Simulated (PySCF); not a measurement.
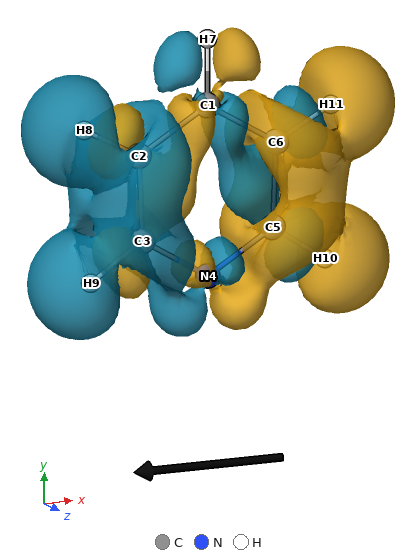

*C5H5N, SMILES `c1ccncc1`. Change of the electron density in a uniform field of 0.26 V/Å along −x (arrow), surfaces at ±0.0015 e/Å³ (yellow: gain, teal: loss).*

Computed with PySCF, ωB97X/6-31+G*, geometry: GFN2-xTB. No frequency check shows the geometry to be a minimum. The basis has diffuse s and p functions alone, which still leaves polarisabilities too small, most of all across bonds.

Geometry (Å), atoms numbered from 1:

```
C1      -0.0024    1.3736    0.0000
C2      -1.1932    0.6649    0.0000
C3      -1.1321   -0.7208    0.0000
N4       0.0025   -1.3989    0.0000
C5       1.1345   -0.7170    0.0000
C6       1.1909    0.6689    0.0000
H7      -0.0043    2.4544    0.0000
H8      -2.1449    1.1736    0.0000
H9      -2.0334   -1.3205    0.0000
H10      2.0379   -1.3136    0.0000
H11      2.1409    1.1809    0.0000
```

What dipole is induced, and what polarisability does it imply?

Answer. The induced dipole is 0.91 D (along the field); α along this axis, from the fields in both directions, is 71 bohr³ (10.6 Å³).

Which atoms gain and lose the most charge?

Answer. Electrons gather most on C6 (Hirshfeld charge changes by −0.011 e) and leave C2 most (+0.011 e); 0.073 electrons are displaced in all.

Timing: the PySCF run behind this (11 atoms in its input) needed 39 s of wall time on one thread of Arm Neoverse V1. The host was shared, so the time is rough.
